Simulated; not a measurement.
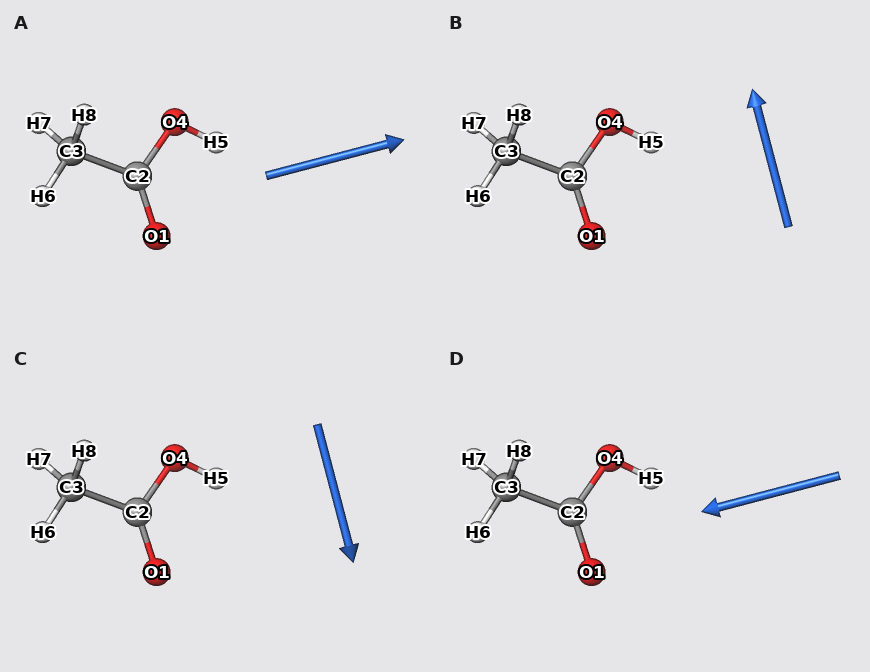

The same molecule four times, each with an arrow. The geometry was computed by an optimisation with PBE0-D4/def2-TZVP. Level of theory: RKS PBE0-D4/def2-TZVP.

Which arrow points along the dipole moment, from the negative to the positive end?

Answer. B. The dipole moment is 1.74 D; it points from the side of O1 to the side of H7, H8 (the outermost atoms at the two ends).

Timing: the PBE0-D4/def2-TZVP vibrational analysis behind this (8 atoms in its input) took 17 s of wall time on 4 threads of AMD EPYC 9R45. The host was shared, so the time is rough. The program was a development build.
